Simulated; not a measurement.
**AlH₃Cl₂O₂: geometry relaxation**

System: AlH₃Cl₂O₂.
Method: RKS PBE/def2-SVP.

The input holds or restrains some coordinates. It belongs to a series of runs on one base structure; here: pulled along the bonds that form and break, towards end B.

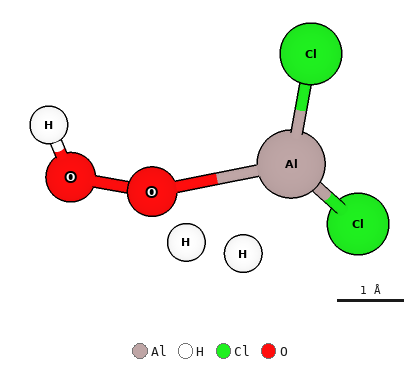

The starting structure (ball-and-stick view, seen at a tilt). Sticks mark near contacts. Bond lengths as drawn: Al–Cl 2.01 to 2.02 Å, Al–O 2.18 Å, H–O 0.97 Å and O–O 1.41 Å.

Key numbers

- outcome: converged under the restraints of the input
- total energy: −35755.3998 eV
- mean-field energy: −35755.3998 eV
- largest force (length of the vector) at the end, held atoms and coordinates included: 2.586 eV/Å
- hardware: 2 threads of Arm Neoverse V1, 24 GiB of memory available, shared host
- wall time: 33 s (CPU time 64 s)
- peak memory: 0.14 GiB

Input
```yaml
crystal:
  periodic: [false, false, false]
  atoms:
    - { symbol: Al, position_ang: [-0.3228, -1.2494, 0.2032] }
    - { symbol: H, position_ang: [-1.7036, 0.1951, 0.0657] }
    - { symbol: Cl, position_ang: [-0.4831, -2.4743, -1.3881] }
    - { symbol: Cl, position_ang: [0.0419, -1.5621, 2.165] }
    - { symbol: H, position_ang: [-0.9698, 0.7965, -0.1847] }
    - { symbol: O, position_ang: [0.3063, 0.7731, -0.3036] }
    - { symbol: O, position_ang: [1.3538, 1.6321, -0.6941] }
    - { symbol: H, position_ang: [1.7772, 1.8889, 0.1368] }
basis:
  gaussian: { orbitals: def2-SVP }
hamiltonian:
  xc: pbe
relax:
  f_tol: 0.15
  max_steps: 25
  restrain:
    - { distance: [0, 5], at: 1.87, k: 30.0 }
    - { distance: [4, 1], at: 0.62, k: 30.0 }
    - { distance: [0, 1], at: 2.82, k: 30.0 }
    - { distance: [4, 5], at: 2.27, k: 30.0 }
```

Run as:
```bash
dft run input.yaml --threads 2 --pin off --max-ram 3072MiB --backend cpu --events-out ev --progress --plain --runs-dir out
```

Output
```
The last accepted step is kept in [file] (removed where the run ends without a failure and the disk answers)
Engine: dft, aarch64-unknown-linux-gnu
Functional definition: PBE
  parameter kappa = 0.804
  parameter beta = 0.06672455060314922
  exchange = pbe_x(kappa = kappa, mu = beta*pi^2/3)
  correlation = pbe_c(beta = beta)
1043 factors; their error is unknown
mean field evaluation 1: about -35749.7599 eV, gradient 4.5e1 eV
mean field evaluation 2: about -35715.4980 eV, gradient 1.3e2 eV
mean field evaluation 4: about -35753.8159 eV, gradient 6.3e0 eV
mean field evaluation 8: about -35753.9001 eV, gradient 4.4e-2 eV
mean field evaluation 16: about -35753.8436 eV, gradient 2.4e-5 eV
mean field -35753.84357821 eV, -1313.9295166736 hartree, gradient 2.4e-5 eV, S^2 0.000000; 0 other end points of the search recorded, 0 dependent functions left out
the calculation of the forces begins
reference -35753.84361457 eV, -1313.9295180097 hartree; 33, 33 occupied and 64, 64 virtual orbitals, 1043 factors
relax step   1: F+E_penalty+E_count = -35753.84357821 eV  Δ(F+E_penalty+E_count) = +0.000e0 eV  max|allowed force component| = 4.017e0 eV/Å  E_restraint = 28.03793252 eV  max|allowed force component, restraints' pulls added| = 3.742e1 eV/Å  Δτ_max = 0.0000 Å  (27 SCF iters, accepted)
  distance Al 0 - O 5 = 2.1779 Å
  distance H 4 - H 1 = 0.9812 Å
  distance Al 0 - H 1 = 2.0030 Å
  distance H 4 - O 5 = 1.2818 Å
these checks for a lower state are left out or cut short: starts, cluster_reference, orbital_swaps, neighbouring_geometries, increment
1043 factors; their error is unknown
mean field -35753.73029356 eV, -1313.9253535395 hartree, gradient 2.5e-5 eV, S^2 0.000000; 0 other end points of the search recorded, 0 dependent functions left out
[... from here on the field's lines of each further geometry are left out, up to the last ...]
relax step   2: F+E_penalty+E_count = -35753.73029356 eV  Δ(F+E_penalty+E_count) = +1.133e-1 eV  max|allowed force component| = 4.020e0 eV/Å  E_restraint = 12.20959831 eV  max|allowed force component, restraints' pulls added| = 2.341e1 eV/Å  Δτ_max = 0.1949 Å  (34 SCF iters, accepted)
relax step   3: F+E_penalty+E_count = -35753.75885288 eV  Δ(F+E_penalty+E_count) = -2.856e-2 eV  max|allowed force component| = 3.825e0 eV/Å  E_restraint = 3.26152067 eV  max|allowed force component, restraints' pulls added| = 8.913e0 eV/Å  Δτ_max = 0.1947 Å  (34 SCF iters, accepted)
relax step   4: F+E_penalty+E_count = -35754.34856679 eV  Δ(F+E_penalty+E_count) = -5.897e-1 eV  max|allowed force component| = 3.159e0 eV/Å  E_restraint = 0.15481406 eV  max|allowed force component, restraints' pulls added| = 1.979e0 eV/Å  Δτ_max = 0.1948 Å  (34 SCF iters, accepted)
relax step   5: F+E_penalty+E_count = -35754.62765043 eV  Δ(F+E_penalty+E_count) = -2.791e-1 eV  max|allowed force component| = 1.822e0 eV/Å  E_restraint = 0.30584477 eV  max|allowed force component, restraints' pulls added| = 2.534e0 eV/Å  Δτ_max = 0.1944 Å  (33 SCF iters, accepted)
relax step   6: F+E_penalty+E_count = -35754.54717249 eV  Δ(F+E_penalty+E_count) = +8.048e-2 eV  max|allowed force component| = 3.603e0 eV/Å  E_restraint = 0.24400759 eV  max|allowed force component, restraints' pulls added| = 3.603e0 eV/Å  Δτ_max = 0.0816 Å  (29 SCF iters, rejected (line search))
relax step   7: F+E_penalty+E_count = -35754.62847362 eV  Δ(F+E_penalty+E_count) = -8.232e-4 eV  max|allowed force component| = 2.221e0 eV/Å  E_restraint = 0.20095865 eV  max|allowed force component, restraints' pulls added| = 4.732e-1 eV/Å  Δτ_max = 0.0397 Å  (28 SCF iters, accepted)
relax step   8: F+E_penalty+E_count = -35754.71242260 eV  Δ(F+E_penalty+E_count) = -8.395e-2 eV  max|allowed force component| = 2.514e0 eV/Å  E_restraint = 0.16087998 eV  max|allowed force component, restraints' pulls added| = 6.520e-1 eV/Å  Δτ_max = 0.0970 Å  (33 SCF iters, accepted)
relax step   9: F+E_penalty+E_count = -35754.83602915 eV  Δ(F+E_penalty+E_count) = -1.236e-1 eV  max|allowed force component| = 1.946e0 eV/Å  E_restraint = 0.14978546 eV  max|allowed force component, restraints' pulls added| = 6.631e-1 eV/Å  Δτ_max = 0.1464 Å  (31 SCF iters, accepted)
relax step  10: F+E_penalty+E_count = -35754.92560492 eV  Δ(F+E_penalty+E_count) = -8.958e-2 eV  max|allowed force component| = 2.086e0 eV/Å  E_restraint = 0.15220197 eV  max|allowed force component, restraints' pulls added| = 5.928e-1 eV/Å  Δτ_max = 0.1994 Å  (29 SCF iters, accepted)
relax step  11: F+E_penalty+E_count = -35755.00105172 eV  Δ(F+E_penalty+E_count) = -7.545e-2 eV  max|allowed force component| = 2.198e0 eV/Å  E_restraint = 0.13966512 eV  max|allowed force component, restraints' pulls added| = 6.374e-1 eV/Å  Δτ_max = 0.1951 Å  (32 SCF iters, accepted)
relax step  12: F+E_penalty+E_count = -35755.06237961 eV  Δ(F+E_penalty+E_count) = -6.133e-2 eV  max|allowed force component| = 1.999e0 eV/Å  E_restraint = 0.13773632 eV  max|allowed force component, restraints' pulls added| = 6.581e-1 eV/Å  Δτ_max = 0.1946 Å  (33 SCF iters, accepted)
relax step  13: F+E_penalty+E_count = -35755.15073363 eV  Δ(F+E_penalty+E_count) = -8.835e-2 eV  max|allowed force component| = 1.675e0 eV/Å  E_restraint = 0.17762213 eV  max|allowed force component, restraints' pulls added| = 9.646e-1 eV/Å  Δτ_max = 0.1927 Å  (33 SCF iters, accepted)
relax step  14: F+E_penalty+E_count = -35755.27525609 eV  Δ(F+E_penalty+E_count) = -1.245e-1 eV  max|allowed force component| = 1.240e0 eV/Å  E_restraint = 0.20461330 eV  max|allowed force component, restraints' pulls added| = 1.658e0 eV/Å  Δτ_max = 0.1957 Å  (33 SCF iters, accepted)
relax step  15: F+E_penalty+E_count = -35755.36944799 eV  Δ(F+E_penalty+E_count) = -9.419e-2 eV  max|allowed force component| = 1.103e0 eV/Å  E_restraint = 0.19162160 eV  max|allowed force component, restraints' pulls added| = 1.322e0 eV/Å  Δτ_max = 0.1916 Å  (34 SCF iters, accepted)
relax step  16: F+E_penalty+E_count = -35755.39793215 eV  Δ(F+E_penalty+E_count) = -2.848e-2 eV  max|allowed force component| = 1.487e0 eV/Å  E_restraint = 0.15341611 eV  max|allowed force component, restraints' pulls added| = 5.303e-1 eV/Å  Δτ_max = 0.1548 Å  (33 SCF iters, accepted)
relax step  17: F+E_penalty+E_count = -35755.36394413 eV  Δ(F+E_penalty+E_count) = +3.399e-2 eV  max|allowed force component| = 1.629e0 eV/Å  E_restraint = 0.12625569 eV  max|allowed force component, restraints' pulls added| = 9.203e-1 eV/Å  Δτ_max = 0.1994 Å  (29 SCF iters, rejected (line search))
the calculation of the forces begins
reference -35755.39984521 eV, -1313.9867084309 hartree; 33, 33 occupied and 64, 64 virtual orbitals, 1043 factors
relax step  18: F+E_penalty+E_count = -35755.39980866 eV  Δ(F+E_penalty+E_count) = -1.877e-3 eV  max|allowed force component| = 1.723e0 eV/Å  E_restraint = 0.12970552 eV  max|allowed force component, restraints' pulls added| = 1.188e-1 eV/Å  Δτ_max = 0.0976 Å  (27 SCF iters, accepted)
  distance Al 0 - O 5 = 1.8395 Å
  distance H 4 - H 1 = 0.7076 Å
  distance Al 0 - H 1 = 2.8202 Å
  distance H 4 - O 5 = 2.2769 Å
1043 factors; their error is unknown
mean field evaluation 160: about -35755.3998 eV, gradient 7.1e-2 eV
```

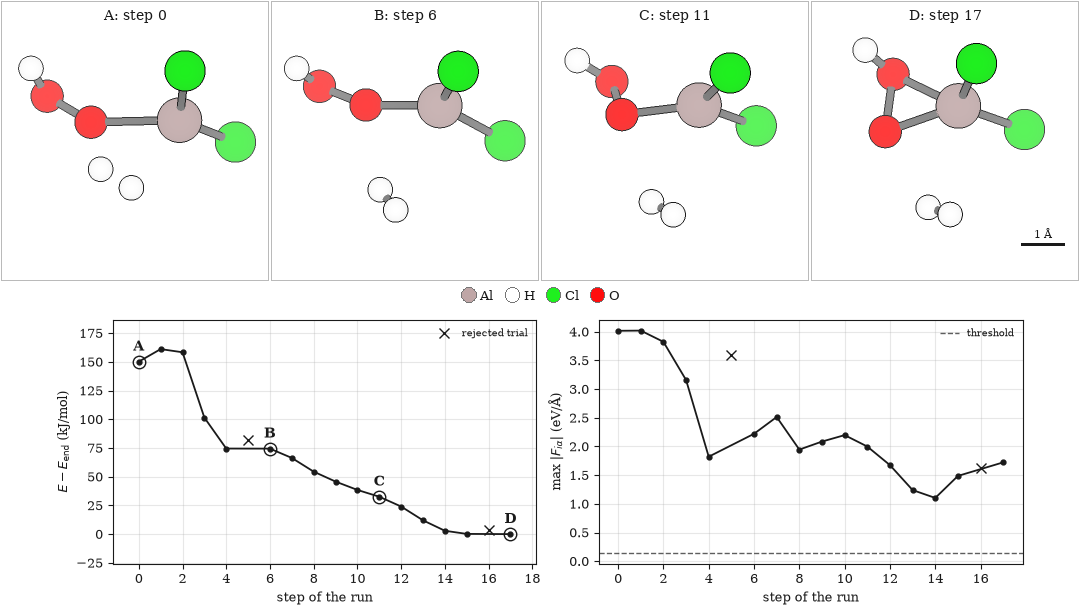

Frames of the restrained relaxation (ball-and-stick view, seen at a tilt) above the curves, on which the letters mark them (the first geometry is step 0 here and step 1 in the log).

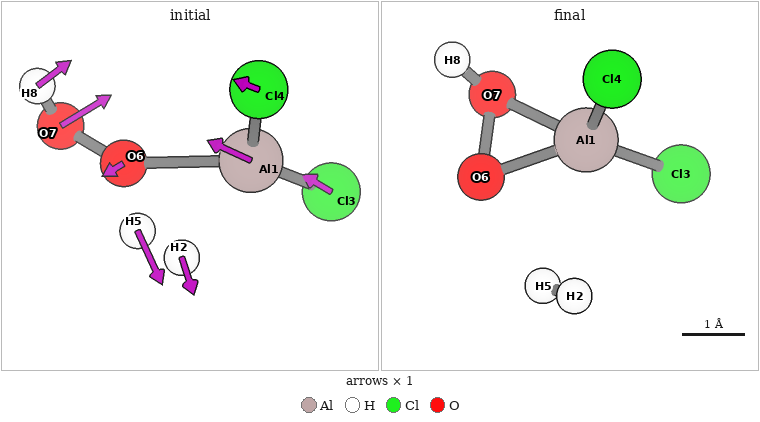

Before (left) and after (right) the restrained relaxation, at one scale (ball-and-stick view, seen at a tilt). The pink arrows give the displacements, at true length. The largest move after the best rigid fit is that of H5, 1.07 Å. By element the largest moves are H 1.07 Å, O 0.99 Å, Al 0.88 Å, Cl 0.61 Å. Distances before and after: Al1–O7 3.452 → 1.977 Å, Al1–O6 2.178 → 1.840 Å, H2–H5 0.981 → 0.708 Å, O6–O7 1.410 → 1.545 Å. New bonds form: Al1–O7 (3.45 → 1.98 Å), H2–H5 (0.98 → 0.71 Å). Among the angles that change: Al1–O6–O7 147.7° → 70.9°, Cl3–Al1–Cl4 133.4° → 120.4°, Cl4–Al1–O6 108.5° → 117.9°. The energy falls by 150.2 kJ/mol in 17 geometry steps. The largest force component goes from 4 to 1.7 eV/Å. The line search rejected the trial steps at points 5, 16 (counted from 0) and went back. (Atoms are counted from 1 in the order of the input.)

```
mean field -35755.39980866 eV, -1313.9867070880 hartree, gradient 1.5e-5 eV, S^2 0.000000; 1 other end points of the search recorded, 0 dependent functions left out
the calculation of the forces begins
reference -35755.39984521 eV, -1313.9867084309 hartree; 33, 33 occupied and 64, 64 virtual orbitals, 1043 factors
Total energy: -35755.39984521 eV, -1313.9867084309 hartree
Atom 0 at     0.254526    -0.619021     0.005028 Å, force    -0.085795     0.893405    -0.125586 eV/Å
Atom 1 at    -2.446248     0.159016     0.237052 Å, force    -1.550476    -1.723490     1.146838 eV/Å
Atom 2 at    -0.109878    -1.970364    -1.558549 Å, force    -0.001347    -0.005051     0.017192 eV/Å
Atom 3 at     0.401364    -1.302108     1.992222 Å, force     0.033867     0.024039    -0.039261 eV/Å
Atom 4 at    -2.016833     0.626963    -0.074876 Å, force     1.469829     1.692415    -1.140212 eV/Å
Atom 5 at     0.178117     1.196883    -0.278611 Å, force     0.258985    -0.903459     0.094176 eV/Å
Atom 6 at     1.625549     0.708894    -0.511893 Å, force    -0.044261     0.118754     0.068967 eV/Å
Atom 7 at     2.113302     1.199637     0.189828 Å, force    -0.080802    -0.096613    -0.022114 eV/Å
Dipole moment:     0.273212     0.282683     0.184442 e Å
```

Trajectory as extended XYZ (Å, eV, eV/Å), 13 of the 18 frames kept, from step=1 to step=18
```
8
Properties=species:S:1:pos:R:3:forces:R:3 step=1 energy=-35753.84358
Al   -0.3228   -1.2494    0.2032   -0.1545   4.0170  -0.8508
H    -1.7036    0.1951    0.0657    0.4371  -0.5568   0.0125
Cl   -0.4831   -2.4743   -1.3881   -0.0663  -1.2326  -1.1694
Cl    0.0419   -1.5621    2.1650    0.3298  -0.5655   1.5400
H    -0.9698    0.7965   -0.1847    0.1990   0.0167   0.0496
O     0.3063    0.7731   -0.3036   -1.0922  -1.7730   0.7947
O     1.3538    1.6321   -0.6941    0.2890   0.0211  -1.1732
H     1.7772    1.8889    0.1368    0.0580   0.0730   0.7965
8
Properties=species:S:1:pos:R:3:forces:R:3 step=2 energy=-35753.73029
Al   -0.1749   -1.2679    0.1881    0.9783   4.0202  -1.0933
H    -1.7986    0.3511    0.0421   -0.9937  -1.0097   0.3445
Cl   -0.4818   -2.4890   -1.4014   -0.2698  -0.9767  -0.8478
Cl    0.0477   -1.5693    2.1831    0.0272  -0.4876   1.2696
H    -1.1608    0.7696   -0.1569    0.9740   0.2353  -0.1462
O     0.4207    0.6810   -0.2937   -1.6895  -1.4517   0.7011
O     1.3681    1.6334   -0.7020    0.8383  -0.4230  -0.6175
H     1.7795    1.8910    0.1410    0.1351   0.0932   0.3896
8
Properties=species:S:1:pos:R:3:forces:R:3 step=4 energy=-35754.34857
Al    0.1661   -1.2212    0.1286    0.7723   2.4555  -0.6980
H    -2.0606    0.4788    0.0447   -3.1594  -1.9907   0.9835
Cl   -0.4984   -2.4989   -1.3977    0.0601  -0.0022   0.1826
Cl    0.0292   -1.5836    2.1923   -0.0226  -0.1586  -0.1247
H    -1.5141    0.8528   -0.1368    2.9169   1.8799  -0.9293
O     0.6694    0.4798   -0.2598   -0.8200  -1.7944   0.6947
O     1.4192    1.5913   -0.7132    0.2495  -0.4445  -0.0554
H     1.7891    1.9008    0.1421    0.0032   0.0552  -0.0533
8
Properties=species:S:1:pos:R:3:forces:R:3 step=5 energy=-35754.62765
Al    0.1034   -1.1063    0.1201    0.9727   1.8219  -0.5510
H    -2.2367    0.4724    0.0602   -1.0106  -0.4630   0.2433
Cl   -0.4820   -2.4765   -1.3566    0.0062   0.0860   0.0499
Cl    0.0129   -1.6347    2.1546   -0.0424   0.0469  -0.1291
H    -1.5440    0.6968   -0.0918    1.0160   0.4025  -0.2270
O     0.7134    0.5424   -0.2614   -1.0708  -1.4777   0.6330
O     1.6029    1.5394   -0.7499    0.2199  -0.1836   0.7638
H     1.8300    1.9664    0.1249   -0.0910  -0.2329  -0.7828
8
Properties=species:S:1:pos:R:3:forces:R:3 step=7 energy=-35754.62847
Al    0.1213   -1.1054    0.1156    0.8756   1.8014  -0.4920
H    -2.2217    0.4598    0.0617   -2.2213  -0.9419   0.5272
Cl   -0.4812   -2.4679   -1.3568    0.0162   0.0495  -0.0044
Cl    0.0060   -1.6328    2.1453   -0.0315   0.0155  -0.0607
H    -1.5677    0.6997   -0.0885    2.2116   0.8826  -0.5100
O     0.6899    0.5658   -0.2395   -1.0851  -1.4516   0.6587
O     1.6219    1.5108   -0.7398    0.1784  -0.4034  -0.0234
H     1.8312    1.9700    0.1022    0.0561   0.0479  -0.0952
8
Properties=species:S:1:pos:R:3:forces:R:3 step=8 energy=-35754.71242
Al    0.1493   -1.0874    0.1129    0.6214   1.6821  -0.3642
H    -2.2438    0.4065    0.0677   -2.5044  -1.3367   0.5945
Cl   -0.4624   -2.4359   -1.3662    0.0592   0.0218  -0.0537
Cl   -0.0093   -1.6343    2.1322   -0.0031  -0.0199  -0.0055
H    -1.6250    0.7087   -0.0749    2.5142   1.2769  -0.5802
O     0.6434    0.6266   -0.1849   -0.8572  -1.2061   0.5222
O     1.6838    1.4360   -0.7368    0.0368  -0.6520  -0.3256
H     1.8640    1.9797    0.0502    0.1330   0.2340   0.2125
8
Properties=species:S:1:pos:R:3:forces:R:3 step=9 energy=-35754.83603
Al    0.1749   -1.0616    0.1095    0.2594   1.6988  -0.1396
H    -2.2692    0.3468    0.0778   -1.9258  -1.4319   0.5054
Cl   -0.4172   -2.4048   -1.3838    0.1366   0.0495  -0.0710
Cl   -0.0093   -1.6468    2.1165    0.0430  -0.0617   0.0003
H    -1.7002    0.7498   -0.0676    1.9460   1.3583  -0.4909
O     0.5660    0.7152   -0.1027   -0.2054  -1.1502   0.0310
O     1.7563    1.3091   -0.7273   -0.3594  -0.1578   0.6631
H     1.8986    1.9922   -0.0223    0.1057  -0.3048  -0.4983
8
Properties=species:S:1:pos:R:3:forces:R:3 step=11 energy=-35755.00105
Al    0.1199   -0.9163    0.1701    0.2690   1.2319  -0.1980
H    -2.4077    0.3242    0.1235   -2.1419  -1.4839   0.6393
Cl   -0.1241   -2.2284   -1.4624    0.0696   0.2108   0.1690
Cl   -0.0164   -1.6738    2.1273   -0.0153   0.0165  -0.0912
H    -1.8258    0.6914   -0.0396    2.1983   1.4312  -0.6354
O     0.4509    0.8801    0.0335    0.2786  -1.0495  -0.2256
O     1.7182    1.0918   -0.7521   -0.4604   0.0919   0.6374
H     2.0848    1.8309   -0.2001   -0.1980  -0.4489  -0.2954
8
Properties=species:S:1:pos:R:3:forces:R:3 step=12 energy=-35755.06238
Al    0.1536   -0.8607    0.2080    0.1507   1.2531  -0.2366
H    -2.4062    0.3099    0.1493   -1.9925  -1.6554   0.8178
Cl    0.0284   -2.1090   -1.4821    0.0305   0.1309   0.1572
Cl   -0.0165   -1.6896    2.1311    0.0200   0.0262  -0.0643
H    -1.8803    0.7317   -0.0632    1.9993   1.5807  -0.7993
O     0.3834    0.9519    0.0927    0.1607  -1.1480  -0.1714
O     1.6186    0.9837   -0.7708   -0.0400   0.3817   0.6581
H     2.1191    1.6821   -0.2648   -0.3287  -0.5692  -0.3615
8
Properties=species:S:1:pos:R:3:forces:R:3 step=14 energy=-35755.27526
Al    0.1978   -0.6627    0.1429    0.3321   1.2403  -0.2840
H    -2.4997    0.1969    0.2096   -1.0494  -1.0044   0.5097
Cl    0.1373   -1.9330   -1.5233   -0.1536  -0.0870  -0.0444
Cl    0.1040   -1.5169    2.0597    0.0708   0.0645   0.0169
H    -1.9813    0.6569   -0.0234    1.0227   0.9660  -0.5296
O     0.2409    1.1677   -0.0159    0.3697  -1.0609  -0.1424
O     1.5806    0.7563   -0.6715   -0.1784   0.2173   0.5650
H     2.2204    1.3347   -0.1779   -0.4138  -0.3358  -0.0912
8
Properties=species:S:1:pos:R:3:forces:R:3 step=15 energy=-35755.36945
Al    0.2510   -0.5893    0.0736   -0.2304   0.4665  -0.1041
H    -2.4757    0.1492    0.2205   -1.0448  -1.1032   0.6297
Cl    0.0401   -1.9292   -1.5424   -0.1046   0.0824   0.0805
Cl    0.2397   -1.3988    2.0181    0.0883   0.0964  -0.0227
H    -2.0018    0.6302   -0.0522    0.9690   1.0677  -0.6418
O     0.1910    1.2398   -0.1098    0.2637  -0.9205  -0.0652
O     1.5614    0.6842   -0.5760    0.2882   0.5198   0.1611
H     2.1941    1.2138   -0.0315   -0.2294  -0.2090  -0.0376
8
Properties=species:S:1:pos:R:3:forces:R:3 step=17 energy=-35755.36394 accepted=F
Al    0.2446   -0.6379   -0.0004    0.0299   1.1389  -0.1174
H    -2.4260    0.2206    0.2796   -1.5544  -1.6293   1.3084
Cl   -0.0705   -1.9998   -1.5428   -0.0731  -0.1936  -0.2111
Cl    0.4205   -1.3410    1.9754    0.0098   0.1008   0.0021
H    -1.9981    0.6578   -0.0755    1.4758   1.5868  -1.2994
O     0.2011    1.1698   -0.3532   -0.7544  -0.8640   0.1547
O     1.6267    0.7162   -0.5164    0.3682  -0.1726  -0.0339
H     2.0015    1.2141    0.2335    0.4983   0.0329   0.1966
8
Properties=species:S:1:pos:R:3:forces:R:3 step=18 energy=-35755.39981
Al    0.2545   -0.6190    0.0050   -0.0858   0.8934  -0.1256
H    -2.4462    0.1590    0.2371   -1.5505  -1.7235   1.1468
Cl   -0.1099   -1.9704   -1.5585   -0.0013  -0.0051   0.0172
Cl    0.4014   -1.3021    1.9922    0.0339   0.0240  -0.0393
H    -2.0168    0.6270   -0.0749    1.4698   1.6924  -1.1402
O     0.1781    1.1969   -0.2786    0.2590  -0.9035   0.0942
O     1.6255    0.7089   -0.5119   -0.0443   0.1188   0.0690
H     2.1133    1.1996    0.1898   -0.0808  -0.0966  -0.0221
```
